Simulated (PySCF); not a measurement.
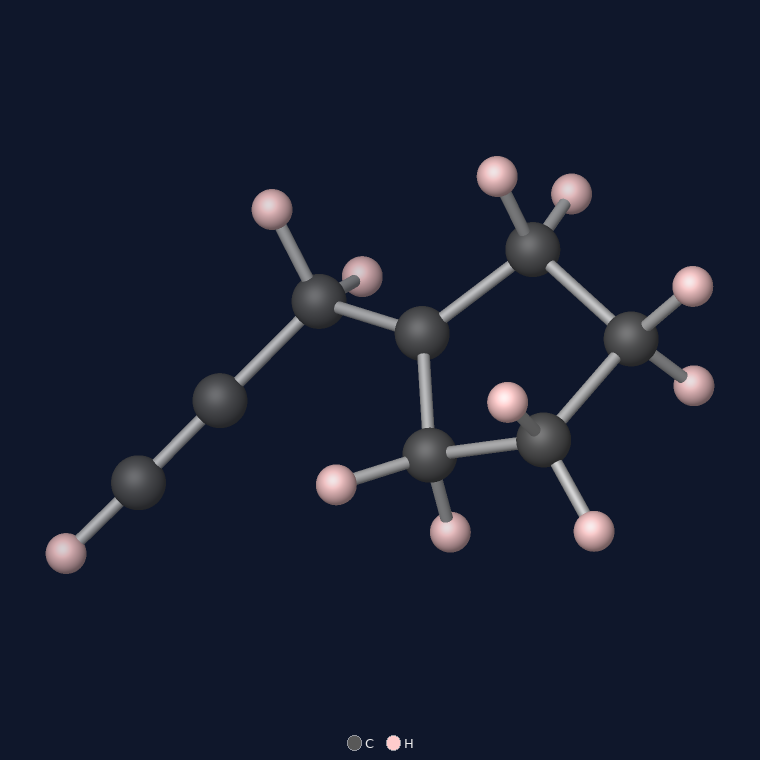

Charge +1, singlet. Geometry: an end point of a reaction path computed with GFN2-xTB. Level of theory: PBE0/pcSseg-1, gas phase (PySCF 2.14.0).

Computed properties:

The species is C8H11(+) (`C#CC[C+]1CCCC1`).
- HOMO energy (Kohn–Sham orbital): −12.27 eV
- LUMO energy (Kohn–Sham orbital): −8.41 eV
- HOMO–LUMO gap: 3.85 eV

Run time: the PBE0/pcSseg-1 NMR shielding run behind this (19 atoms in its input) took 50 s (wall time) on one thread of Arm Neoverse N1, with a peak memory of 0.86 GiB. The host was shared with other jobs.
